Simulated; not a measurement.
# C on Mo(100): the work function

The potential energy of an electron, averaged over planes parallel to the surface, for a clean slab of Mo(100) and one with C on its upper face (PBE). Zero is each slab's Fermi level.

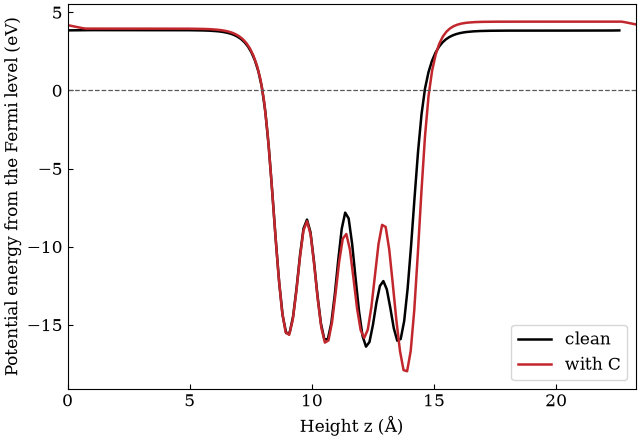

There is one C atom to 19.8 Å² of surface. C raises the work function of the covered face from 3.83 to 4.40 eV; the bare lower face of the same slab stays at 3.96 eV. A rise means that the layer carries a dipole with its negative end outwards, of 0.06 e Å for each adsorbate. The slopes at the cell's edges are the counter-step of the dipole correction.

Unless a measurement is named, the values are calculated.

Measured cost of the runs behind these results (PBE, cutoff 420 eV), all on 4 threads of Arm Neoverse V1, shared host:

| run | formula | atoms | k-mesh | wall time |
| --- | --- | --- | --- | --- |
| relaxation of atoms | Mo | 4 | 12×12×1 | 19 s |
| relaxation of atoms and DOS | Mo8C | 18 | 6×6×1 | 3.2 min |
